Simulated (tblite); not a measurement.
## Geometry relaxation of CH₂Al₂Cl₃F₃

System: CH₂Al₂Cl₃F₃.
Method: GFN2-xTB geometry optimisation, gas phase (tblite 0.8.0).

It belongs to a series of runs on one base structure; here: H on Al replaced by CHF2.

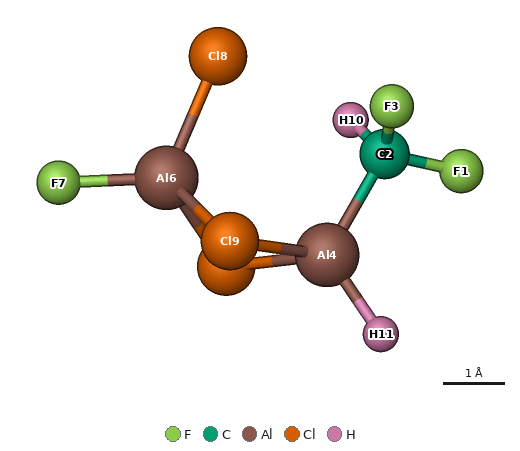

Fig. 1: The input geometry (ball-and-stick view, seen on its broad side; atoms are numbered from 1 in the order of the input). Sticks mark near contacts. Bond lengths as drawn: Al–C 1.96 Å, Al–Cl 2.20 to 2.22 Å, Al–F 1.79 Å, Al–H 1.59 Å, C–F 1.36 to 1.40 Å and C–H 1.11 Å.

Input file:
```
{"job": {"kind": "relax", "xc": "GFN2-xTB", "basis": "xTB"}, "charge": 0, "multiplicity": 1}
F     -2.284700    -0.164500     2.111600
C     -1.341300     0.345300     1.211300
F     -1.903000     1.334800     0.468400
Al    -0.627000    -1.100600     0.095700
Cl     1.493600    -1.430400     0.676600
Al     1.843100     0.378200    -0.560600
F      3.445400     0.490000    -1.341100
Cl     1.170100     2.192200     0.494000
Cl     0.218500    -0.397900    -1.834300
H     -0.511600     0.785200     1.808800
H     -1.497600    -2.429600     0.003300
```

The first line tells a small driver script what to run in tblite; the rest is the geometry in Å.

Launched with:
```bash
OMP_NUM_THREADS=1 python <driver script> task.json out
```

Output:
```
step      E/eV     max force
  0    -909.78554    2.480
  1    -910.06736    1.761
  2    -910.31065    2.267
  3    -910.38187    0.526
  4    -910.40510    0.447
  5    -910.43663    0.619
  6    -910.46132    0.553
  7    -910.49401    0.520
  8    -910.51930    0.580
  9    -910.55388    0.609
 10    -910.58875    0.678
 11    -910.62237    0.516
 12    -910.64616    0.445
 13    -910.66469    0.386
 14    -910.68521    0.511
 15    -910.70191    0.368
 16    -910.71200    0.269
 17    -910.71932    0.267
 18    -910.72564    0.215
 19    -910.73463    0.360
 20    -910.74889    0.513
 21    -910.76672    0.518
 22    -910.78209    0.349
 23    -910.79132    0.246
 24    -910.79764    0.257
 25    -910.80279    0.464
 26    -910.81055    0.438
 27    -910.82317    0.328
 28    -910.83775    0.381
 29    -910.85242    0.456
 30    -910.87429    0.479
 31    -910.89761    0.425
 32    -910.92154    0.361
 33    -910.94176    0.421
 34    -910.95628    0.437
 35    -910.96530    0.531
 36    -910.98802    0.359
 37    -911.00553    0.331
 38    -911.01807    0.397
 39    -911.02974    0.297
 40    -911.04174    0.328
 41    -911.05410    0.386
 42    -911.06439    0.297
 43    -911.07262    0.211
 44    -911.08033    0.219
 45    -911.08569    0.197
 46    -911.08908    0.177
 47    -911.09234    0.155
 48    -911.09595    0.166
 49    -911.10033    0.177
 50    -911.10464    0.177
 51    -911.10803    0.178
 52    -911.11080    0.130
 53    -911.11288    0.152
 54    -911.11445    0.137
 55    -911.11555    0.090
 56    -911.11682    0.086
 57    -911.11794    0.090
 58    -911.12067    0.150
 59    -911.12408    0.222
 60    -911.12816    0.260
 61    -911.13326    0.237
 62    -911.13847    0.177
 63    -911.14270    0.165
 64    -911.14583    0.165
 65    -911.14812    0.164
 66    -911.15036    0.126
 67    -911.14705    0.289
 68    -911.15381    0.101
 69    -911.15516    0.099
 70    -911.15811    0.111
 71    -911.15926    0.091
 72    -911.16163    0.098
 73    -911.16256    0.078
 74    -911.16302    0.060
 75    -911.16350    0.075
 76    -911.16441    0.096
 77    -911.16617    0.097
 78    -911.16834    0.204
 79    -911.17154    0.108
 80    -911.17431    0.126
 81    -911.17619    0.152
 82    -911.17715    0.135
 83    -911.17851    0.117
 84    -911.18291    0.142
 85    -911.18640    0.153
 86    -911.19068    0.210
 87    -911.19301    0.236
 88    -911.19499    0.091
 89    -911.19631    0.319
 90    -911.20139    0.168
 91    -911.20409    0.109
 92    -911.20506    0.123
 93    -911.20549    0.102
 94    -911.20617    0.069
 95    -911.20720    0.076
 96    -911.20864    0.077
 97    -911.20967    0.059
 98    -911.21009    0.050
 99    -911.21039    0.049
100    -911.21070    0.047
101    -911.21119    0.053
102    -911.21181    0.061
103    -911.21257    0.066
104    -911.21333    0.073
105    -911.21399    0.080
106    -911.21458    0.060
107    -911.21500    0.039
108    -911.21520    0.026
109    -911.21533    0.026
110    -911.21552    0.034
111    -911.21578    0.037
112    -911.21611    0.054
113    -911.21651    0.052
114    -911.21699    0.055
115    -911.21743    0.045
116    -911.21774    0.036
117    -911.21789    0.035
118    -911.21798    0.030
119    -911.21807    0.030
120    -911.21823    0.039
121    -911.21848    0.055
122    -911.21883    0.063
123    -911.21923    0.069
124    -911.21954    0.045
125    -911.21973    0.033
126    -911.21984    0.030
127    -911.21993    0.031
128    -911.22006    0.038
129    -911.22032    0.039
130    -911.22074    0.046
131    -911.22126    0.056
132    -911.22181    0.051
133    -911.22179    0.148
134    -911.22237    0.038
135    -911.22250    0.035
136    -911.22279    0.069
137    -911.22307    0.062
138    -911.22411    0.130
139    -911.22574    0.126
140    -911.21844    0.532
141    -911.22826    0.091
142    -911.22956    0.073
143    -911.22625    0.468
144    -911.23162    0.050
145    -911.23254    0.066
146    -911.22745    0.455
147    -911.23358    0.072
148    -911.23411    0.094
149    -911.23406    0.229
150    -911.23535    0.108
151    -911.23580    0.092
152    -911.23739    0.089
153    -911.23793    0.059
154    -911.23827    0.039
155    -911.23856    0.029
156    -911.23879    0.027
157    -911.23895    0.032
158    -911.23902    0.026
159    -911.23907    0.013
160    -911.23908    0.007
```

Trajectory as extended XYZ (Å, eV, eV/Å), 10 of the 161 frames kept, from step=0 to step=160:
```
11
Properties=species:S:1:pos:R:3:forces:R:3 step=0 energy=-909.78554
F    -2.2847   -0.1645    2.1116    0.3010   0.5220  -0.4570
C    -1.3413    0.3453    1.2113    0.2080  -0.4390   0.7090
F    -1.9030    1.3348    0.4684   -0.4830   0.4680   0.1830
Al   -0.6270   -1.1006    0.0957   -0.1410  -1.7120  -0.7830
Cl    1.4936   -1.4304    0.6766    0.0730  -0.0360   0.3840
Al    1.8431    0.3782   -0.5606    1.7280   1.7710  -0.1660
F     3.4454    0.4900   -1.3411   -2.2120  -0.3690   0.9910
Cl    1.1701    2.1922    0.4940    0.7990  -1.4080  -0.9870
Cl    0.2185   -0.3979   -1.8343   -0.3540   0.1760  -0.1980
H    -0.5116    0.7852    1.8088   -0.5770   0.4690   0.4680
H    -1.4976   -2.4296    0.0033    0.6590   0.5580  -0.1440
11
Properties=species:S:1:pos:R:3:forces:R:3 step=18 energy=-910.72564
F    -2.3299   -0.3290    1.9553   -0.1140  -0.0790   0.0630
C    -1.3145    0.3670    1.3224   -0.1240   0.0250  -0.1350
F    -1.9719    1.2798    0.5015   -0.0170  -0.0800   0.0330
Al   -0.5259   -1.0973    0.0963    0.0180   0.1580   0.0930
Cl    1.5007   -1.2836    0.8245    0.1910   0.0370   0.0530
Al    1.8416    0.4579   -0.5491    0.0560   0.1260   0.0170
F     3.1371   -0.0422   -1.4243    0.0510  -0.0380  -0.0880
Cl    1.5409    2.2702    0.3034    0.0740  -0.1910  -0.0660
Cl    0.0455   -0.1529   -1.7425    0.0690   0.1650  -0.1040
H    -0.8453    0.9913    2.1082   -0.0460  -0.0470   0.0260
H    -1.0730   -2.4586   -0.2620   -0.1570  -0.0750   0.1070
11
Properties=species:S:1:pos:R:3:forces:R:3 step=36 energy=-910.98802
F    -2.4461   -0.7839    1.7134    0.1810  -0.1370  -0.1080
C    -1.6494    0.3476    1.5091   -0.0310  -0.1130  -0.2090
F    -2.3468    1.0293    0.5043    0.1330  -0.0070   0.2780
Al   -0.4791   -0.8016    0.2925   -0.2990  -0.0040   0.0150
Cl    1.5986   -0.9463    0.8631    0.3270  -0.1020   0.1090
Al    2.2288    0.4064   -0.7874   -0.2170   0.0890   0.0760
F     3.1101   -0.4213   -1.9051   -0.0640  -0.0140   0.1050
Cl    2.5541    2.2357    0.0211    0.0510  -0.1060  -0.1160
Cl    0.1019    0.2524   -1.5178   -0.0250   0.0210   0.0280
H    -1.7260    0.9269    2.4398   -0.0880   0.1260  -0.1840
H    -0.9407   -2.2424    0.0007    0.0300   0.2460   0.0050
11
Properties=species:S:1:pos:R:3:forces:R:3 step=53 energy=-911.11288
F    -2.1457   -0.9538    1.5225   -0.0060  -0.0430   0.0710
C    -1.6932    0.4184    1.5321   -0.0570  -0.0470  -0.0950
F    -2.4739    0.9721    0.5409   -0.0050   0.0220   0.0250
Al   -0.4513   -0.7083    0.3920   -0.0030   0.0140  -0.0180
Cl    1.6483   -0.8279    0.9905   -0.0500   0.0070   0.0470
Al    2.1832    0.3822   -0.7851    0.0200  -0.0360  -0.0610
F     2.8259   -0.6977   -1.8601   -0.0540   0.0910   0.1090
Cl    2.9032    2.1914   -0.2484    0.0230  -0.0610  -0.0330
Cl    0.0457    0.5149   -1.3243    0.0180  -0.0060  -0.0520
H    -2.0554    0.8316    2.4791    0.0720  -0.0120   0.0200
H    -0.7815   -2.1203   -0.1054    0.0440   0.0710  -0.0110
11
Properties=species:S:1:pos:R:3:forces:R:3 step=71 energy=-911.15926
F    -1.9691   -1.0694    1.4974    0.0740  -0.0370  -0.0040
C    -1.8032    0.3881    1.4793   -0.0590  -0.0510  -0.0130
F    -2.8742    0.8019    0.7489   -0.0200   0.0080  -0.0170
Al   -0.4532   -0.5569    0.2985   -0.0220   0.0240   0.0150
Cl    1.5196   -0.4511    1.2109    0.0080  -0.0040  -0.0710
Al    2.1863    0.3595   -0.7496   -0.0330   0.0500   0.0220
F     2.5515   -0.9684   -1.6543    0.0360  -0.0490   0.0040
Cl    3.3419    1.9965   -0.5443   -0.0600  -0.0370   0.0020
Cl    0.0873    0.7678   -1.3351    0.0850   0.0220   0.0250
H    -1.9970    0.6789    2.5179    0.0230   0.0560   0.0320
H    -0.5847   -1.9442   -0.3359   -0.0320   0.0170   0.0060
11
Properties=species:S:1:pos:R:3:forces:R:3 step=89 energy=-911.19631
F    -1.6895   -1.0069    1.7438    0.1060  -0.1560   0.0150
C    -1.8480    0.4187    1.4385    0.1990   0.1210  -0.0180
F    -3.1012    0.4827    0.9468   -0.2840   0.0280  -0.1420
Al   -0.5582   -0.5064    0.1773    0.0330   0.0640   0.0760
Cl    1.4014   -0.5901    1.0957    0.0410  -0.0160   0.1080
Al    2.2541    0.3201   -0.7233    0.1060   0.1620  -0.0450
F     2.8340   -0.9902   -1.5429   -0.0630   0.0450   0.0020
Cl    3.2584    2.0581   -0.4561   -0.0900  -0.1830   0.0230
Cl    0.2083    0.7353   -1.4501   -0.0360  -0.0200  -0.0260
H    -1.8717    0.9034    2.4243    0.0480  -0.0110   0.0100
H    -0.8822   -1.8221   -0.5204   -0.0590  -0.0320  -0.0050
11
Properties=species:S:1:pos:R:3:forces:R:3 step=107 energy=-911.21500
F    -1.5796   -0.9616    1.7887    0.0000   0.0350   0.0170
C    -1.8328    0.4559    1.3970   -0.0090  -0.0290   0.0080
F    -3.0981    0.4099    0.9252   -0.0120   0.0010  -0.0190
Al   -0.5401   -0.5293    0.1943   -0.0110  -0.0130   0.0160
Cl    1.4239   -0.6302    1.0916    0.0080  -0.0110   0.0200
Al    2.2302    0.3327   -0.7353    0.0040  -0.0210  -0.0050
F     2.7818   -0.9433   -1.6219    0.0030   0.0070  -0.0150
Cl    3.2281    2.0287   -0.3061    0.0060   0.0090  -0.0100
Cl    0.1882    0.6966   -1.4681   -0.0080   0.0090   0.0160
H    -1.8674    0.9807    2.3609    0.0060  -0.0030  -0.0120
H    -0.9287   -1.8374   -0.4925    0.0130   0.0150  -0.0160
11
Properties=species:S:1:pos:R:3:forces:R:3 step=124 energy=-911.21954
F    -1.5477   -0.9418    1.8433    0.0070   0.0260  -0.0010
C    -1.8683    0.4486    1.3965   -0.0400  -0.0100  -0.0050
F    -3.0983    0.3022    0.8506    0.0440  -0.0030   0.0090
Al   -0.5132   -0.5054    0.2497   -0.0050  -0.0120  -0.0110
Cl    1.4686   -0.6483    1.0966    0.0030   0.0040  -0.0040
Al    2.2299    0.3267   -0.7535    0.0120   0.0000   0.0110
F     2.7008   -0.9392   -1.6986   -0.0170  -0.0110  -0.0020
Cl    3.3380    1.9563   -0.3365   -0.0060   0.0080   0.0030
Cl    0.1788    0.8014   -1.3701    0.0140  -0.0070  -0.0160
H    -1.9935    0.9967    2.3377   -0.0120  -0.0100   0.0170
H    -0.8897   -1.7946   -0.4819   -0.0010   0.0160  -0.0010
11
Properties=species:S:1:pos:R:3:forces:R:3 step=142 energy=-911.22956
F    -1.4823   -0.9058    1.9680   -0.0200  -0.0190   0.0000
C    -1.8341    0.4426    1.4944    0.0130   0.0280   0.0510
F    -2.8123    0.1381    0.5732    0.0060  -0.0170  -0.0080
Al   -0.4848   -0.4232    0.3129   -0.0220  -0.0120   0.0240
Cl    1.5098   -0.6725    1.0865    0.0480  -0.0060   0.0150
Al    2.2104    0.3161   -0.7729   -0.0010  -0.0160   0.0030
F     2.5355   -0.9451   -1.7855   -0.0050   0.0110   0.0060
Cl    3.4316    1.8702   -0.3842    0.0020   0.0000   0.0000
Cl    0.1622    0.9376   -1.2587    0.0030   0.0490  -0.0540
H    -2.3185    0.9185    2.3501   -0.0120   0.0110  -0.0200
H    -0.9122   -1.6739   -0.4502   -0.0130  -0.0280  -0.0150
11
Properties=species:S:1:pos:R:3:forces:R:3 step=160 energy=-911.23908
F    -1.5994   -0.9551    2.0261   -0.0020   0.0030   0.0000
C    -1.7639    0.3977    1.6038    0.0020   0.0020   0.0030
F    -2.5403    0.1791    0.4277   -0.0020  -0.0010   0.0000
Al   -0.4973   -0.3963    0.2972   -0.0040   0.0020   0.0010
Cl    1.5015   -0.6405    1.1010    0.0030   0.0010  -0.0010
Al    2.1748    0.3203   -0.7671    0.0000  -0.0040  -0.0010
F     2.4315   -0.9352   -1.8063   -0.0010   0.0020   0.0020
Cl    3.4451    1.8477   -0.4328    0.0010   0.0010   0.0010
Cl    0.1314    1.0098   -1.2298    0.0010  -0.0010   0.0020
H    -2.4243    0.8734    2.3302    0.0020  -0.0050  -0.0040
H    -0.8539   -1.6982   -0.4162    0.0000  -0.0020  -0.0010
```

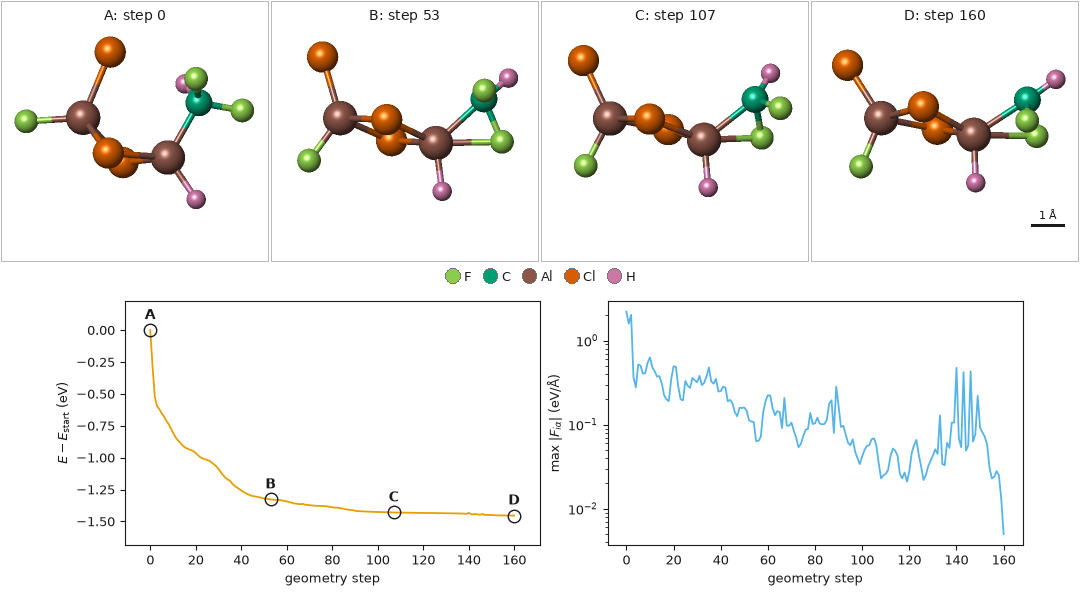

Fig. 2: Frames of the relaxation (ball-and-stick view, seen on its broad side) above the curves, on which the letters mark them (steps are counted from 0).

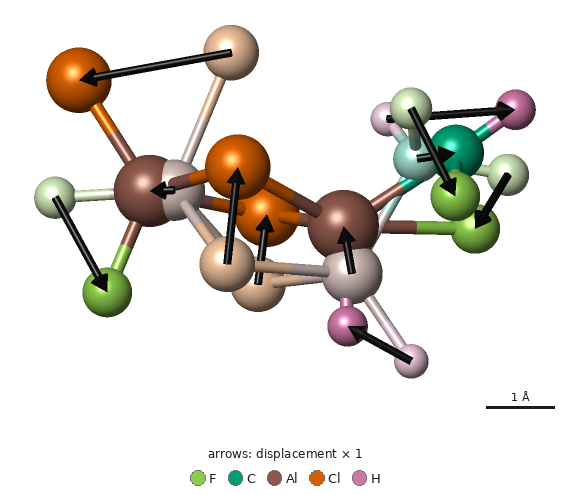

Fig. 3: Start (faint) and end (solid) with the displacements as black arrows, at true length (ball-and-stick view, seen on its broad side). The two geometries are laid on each other by the best rigid fit. The largest move after the best rigid fit is that of Cl8, 2.36 Å. By element the largest moves are Cl 2.36 Å, H 2.09 Å, F 1.65 Å, Al 0.72 Å, C 0.58 Å. Among the contacts that change: F1–Al4 2.773 → 2.125 Å, Al6–Cl8 2.204 → 2.015 Å, Al6–F7 1.786 → 1.650 Å, C2–F3 1.359 → 1.426 Å. Among the angles that change: Al4–C2–H10 109.0° → 177.2°, F3–C2–Al4 112.1° → 75.1°, F1–C2–Al4 110.0° → 75.1°. After 160 geometry steps the energy has fallen by 1.454 eV. The largest force component goes from 2.2 to 0.005 eV/Å. (Atoms are counted from 1 in the order of the input.)

Results in brief:

- outcome: converged
- total energy: −911.2391 eV
- hardware: 1 CPU thread, shared host
- wall time: 3.3 s
- peak memory: 0.18 GiB

Hardware used: one thread of Arm Neoverse N1. The machine was shared with other jobs.
